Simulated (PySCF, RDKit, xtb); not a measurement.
# CH4BO−: from the formula to a structure

Only the formula CH4BO− is given (charge -1). Aim: find the structure of lowest free energy at 1000 K, then its properties.

The funnel: GFN2-xTB relaxations, single points with a density functional, relaxations at PBE0-D3(BJ)/def2-SVPD, harmonic vibrations, and a last energy at a higher level. All values are calculated.

3 further runs of the same task are left out: 3 set aside as unsound or not needed.

## Step 1: Candidates

A program enumerates the bonding patterns with one Lewis structure each (two rings at most, one unusual centre or charged pair), with their diastereomers. O–O, O–halogen and N–halogen bonds and N–N–N chains are not drawn. That gives 17 candidates.

c009 [BH3-][C]O; c053 [CH][BH2-]O; c122 [BH3-]O[CH] (triplet); c168 [BH2-]=CO; c251 [BH3-]C=O; c398 BC[O-]; c433 C=[BH-]O; c435 [BH2-]1CO1; c448 BO[CH2-]; c506 [CH-]=[BH-][OH2+]; c550 [BH2-]1[CH-][OH+]1; c694 [BH3-]O[CH]; c739 [BH2-]=[C-][OH2+]; c756 CB[O-]; c819 [BH3-][C]O (triplet); c902 [CH][BH2-]O (triplet); c980 [CH2+][BH2-][O-].

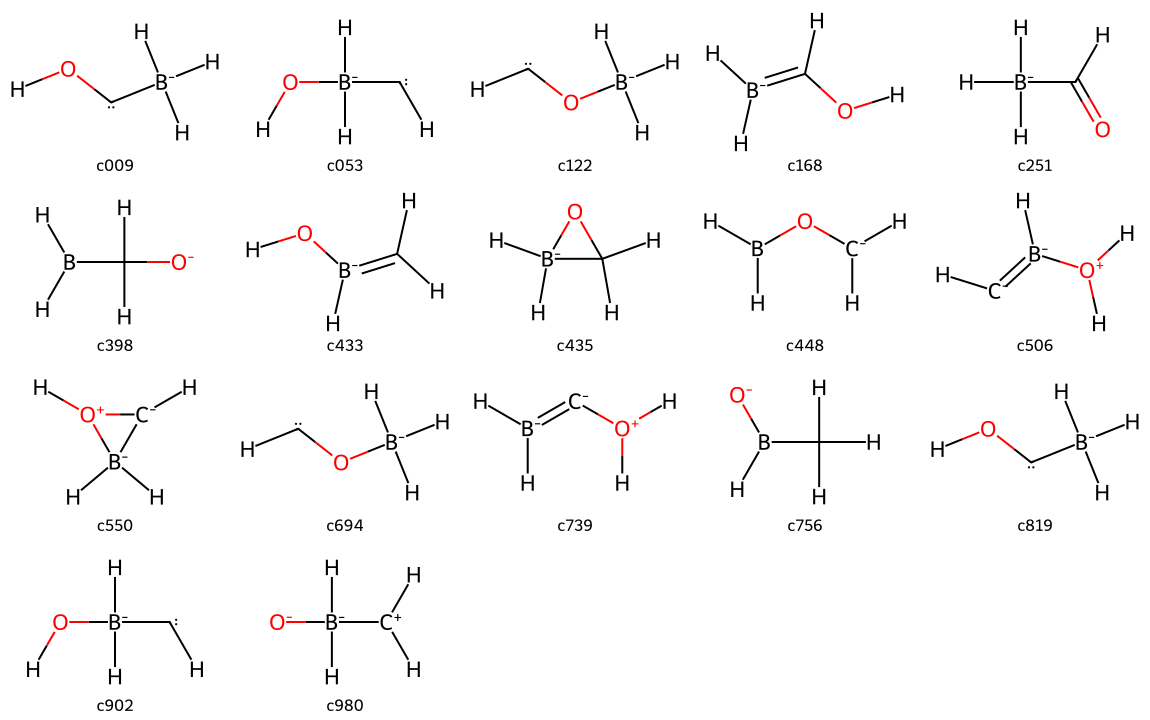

Structural formulas of the candidates.

Candidates are built by distance geometry, with a force field where one applies, in up to four conformers (letters a to d). 3 starts with atoms placed at random are added, to find patterns that the rules miss.

## Step 2: Cheap relaxation of all starts

All 23 starts are relaxed the same way. One of them, c980a (enumerated, embedded by distance geometry and UFF), in full:

Input file start.xyz:

```xyz
7
c980a
C      0.922248     0.394199     0.744754
B      1.282445     1.056432    -0.609863
O      0.264624     0.611004    -1.633005
H      1.567238    -0.290680     1.256456
H     -0.051603     0.664198     1.243418
H      2.362871     0.668376    -0.962724
H      1.255853     2.185107    -0.530769
```

The run is started by

```
$ xtb start.xyz --gfn 2 --opt --chrg -1
```

Output, shortened:

```text
* xtb version 6.7.1
[...]
          :  # basis functions                  16          :
[...]
          :  # electrons                        18          :
[...]
          :  Hamiltonian                  GFN2-xTB          :
[...]
          :  net charge                         -1          :
          :  unpaired electrons                  0          :
[...]
   *** convergence criteria satisfied after 18 iterations ***
[...]
   *** GEOMETRY OPTIMIZATION CONVERGED AFTER 16 ITERATIONS ***
[...]
   *** convergence criteria satisfied after 3 iterations ***
[...]
         ::                     SUMMARY                     ::
         :::::::::::::::::::::::::::::::::::::::::::::::::::::
         :: total energy              -9.667772691900 Eh    ::
         :: gradient norm              0.000301370634 Eh/a0 ::
         :: HOMO-LUMO gap              9.579973049362 eV    ::
         ::.................................................::
         :: SCC energy                -9.741081027409 Eh    ::
         :: -> isotropic ES            0.192960732709 Eh    ::
         :: -> anisotropic ES          0.004528893546 Eh    ::
         :: -> anisotropic XC         -0.000551316575 Eh    ::
         :: -> dispersion             -0.003859030994 Eh    ::
         :: repulsion energy           0.073308335509 Eh    ::
         :: add. restraining           0.000000000000 Eh    ::
         :: total charge              -1.000000000000 e     ::
         :::::::::::::::::::::::::::::::::::::::::::::::::::::
[...]
         9        2.0000           -0.1301295              -3.5410 (HOMO)
        10                          0.2219280               6.0390 (LUMO)
[...]
          | TOTAL ENERGY               -9.667772691900 Eh   |
          | GRADIENT NORM               0.000301370634 Eh/α |
          | HOMO-LUMO GAP               9.579973049362 eV   |
           -------------------------------------------------
[...]
```

## Step 3: What the search left

23 of the 23 relaxations converged; the search merged 8 into others by its test of bonds and energy. 15 distinct structures remain:

| label | start | SMILES after | spin | energy (kcal/mol) | note |
| --- | --- | --- | --- | --- | --- |
| c756a | drawn | CB[O-] | singlet | 0.0 |  |
| c435a | drawn | [BH2-]1CO1 | singlet | 14.5 |  |
| c251a | drawn | [BH3-]C=O | singlet | 24.6 |  |
| c608 | random and drawn | C=[BH-]O | singlet | 33.7 |  |
| c433a | drawn | C=[BH-]O | singlet | 36.9 |  |
| c694a | drawn | [BH3-]O[CH] | singlet | 55.7 |  |
| c168a | drawn | [BH2-]=CO | singlet | 57.9 |  |
| c739a | drawn | [BH2-]=C=O.[H][H] | singlet | 78.9 | fell apart |
| c550a | drawn | [BH2-]1[CH-][OH+]1 | singlet | 91.6 |  |
| c039 | random | [BH2-]1[CH-][OH+]1 | singlet | 92.4 |  |
| c846 | random | [BH3][O][C].[H] ‡ | singlet | 96.0 | fell apart |
| c122a | drawn | [BH3-]O[CH] | triplet | 101.1 |  |
| c009a | drawn | [BH3-][C]O | singlet | 101.5 |  |
| c902a | drawn | [CH][BH2-]O | triplet | 122.3 |  |
| c819a | drawn | [BH3-][C]O | triplet | 127.2 |  |

‡ marks the bonded skeleton alone, with all bonds drawn single: no Lewis structure was assigned that passes a check against the bond lengths.

GFN2-xTB has no spin polarisation, so it can't rank spin states and is rough for open shells.

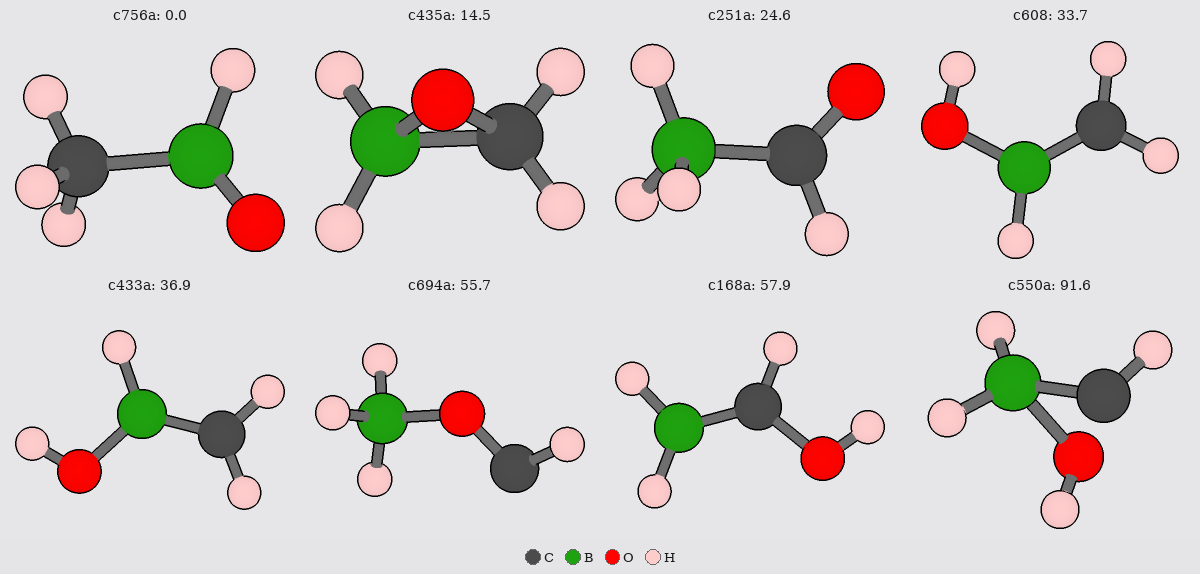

The 8 lowest minima that did not fall apart, with their GFN2-xTB energies in kcal/mol.

## Step 4: Screening with a density functional

A choice of the minima (the low ones first, few conformers of a pattern, up to a cap) and the lowest that fell apart get a single point at r2SCAN-D4/def2-SVPD on the tight-binding geometry, and one at HF/STO-3G for comparison. Some singlets are also tried as triplets at the same geometry (label ending in t). The first, c756a:

Input file run.py:

```python
from pyscf import gto, dft

system = gto.Mole()
system.atom = [
    ('C', (1.070018, 0.274876, 0.432679)),
    ('B', (1.172811, 1.352430, -0.841401)),
    ('O', (0.656794, 1.193240, -1.984853)),
    ('H', (1.655832, 0.589772, 1.301481)),
    ('H', (0.034111, 0.159558, 0.762566)),
    ('H', (1.421746, -0.718143, 0.140477)),
    ('H', (1.850561, 2.380377, -0.505065)),
]
system.verbose = 3
system.charge = -1
system.basis = 'def2-svpd'
system.max_memory = 3720
system.build()

myscf = dft.RKS(system, xc='r2scan')
myscf = myscf.density_fit(auxbasis='def2-universal-jkfit')
myscf.max_cycle = 100
myscf.conv_tol = 1e-09
myscf.grids.level = 3
myscf.disp = 'd4'
myscf.kernel()
if not myscf.converged:
    myscf = myscf.newton().run(myscf.mo_coeff, myscf.mo_occ)

e_tot = myscf.e_tot
print('E = %.10f Eh' % e_tot)
```

The run is started by

```
$ OMP_NUM_THREADS=2 python run.py
```

Output:

```text
converged SCF energy = -140.470858002346
E = -140.4708580023 Eh
```

Run time: 6.6 s. Hardware: 2 threads of Arm Neoverse V2, shared host; peak memory 0.42 GiB.

Relative energies in kcal/mol, each column from its lowest structure that stays in one piece:

| label | SMILES | spin | GFN2-xTB | HF/STO-3G | r2SCAN-D4/def2-SVPD |
| --- | --- | --- | --- | --- | --- |
| c756a | CB[O-] | singlet | 0.0 | 0.0 | 0.0 |
| c608 | C=[BH-]O | singlet | 33.7 | 23.4 | 18.5 |
| c251a | [BH3-]C=O | singlet | 24.6 | 12.4 | 31.6 |
| c435a | [BH2-]1CO1 | singlet | 14.5 | 1.4 | 35.3 |
| c739a | [BH2-]=C=O.[H][H] | singlet | 78.9 | 87.5 | 68.4 |
| c608t | C=[BH-]O | triplet | – | – | 84.2 |
| c756at | CB[O-] | triplet | – | – | 84.5 |
| c251at | [BH3-]C=O | triplet | – | – | 100.4 |

(Part 1 of 4 ends here.)
